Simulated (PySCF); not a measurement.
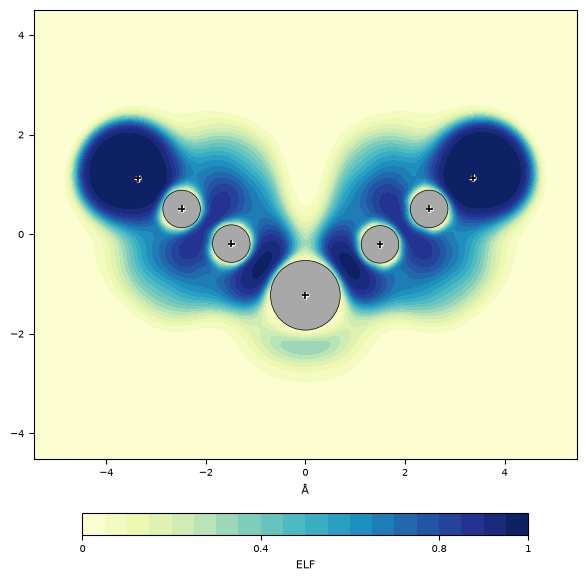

The ELF on a plane through atoms (crosses mark nuclei in the plane; grey discs cover the cores).

Method: PySCF 2.14.0, PBE0/pcSseg-1, SCF density, gas phase, non-relativistic.

Candidates:
A. C$_{3}$H$_{9}$BO (SMILES [H]B([H])OC(C)C)
B. C$_{4}$H$_{2}$Cl$_{2}$Si (SMILES C#C[Si](Cl)(Cl)C#C)

### Which candidate gave the map?

Candidate B: C$_{4}$H$_{2}$Cl$_{2}$Si on the plane of atoms C2, Si1 and C5, which holds Si, C and H. C–C (1.22 Å): the ELF peaks at about 0.85 between the atoms: a short, multiple covalent bond. C–Si (1.81 Å): the ELF peaks at about 0.95 between the atoms; localised, covalent bonding.

Timing: of two timed runs behind this (PBE0/pcSseg-1 NMR shielding), the shorter took 14 s of wall time and the longer 22 s, on one thread of Arm Neoverse V1. Shared hosts.
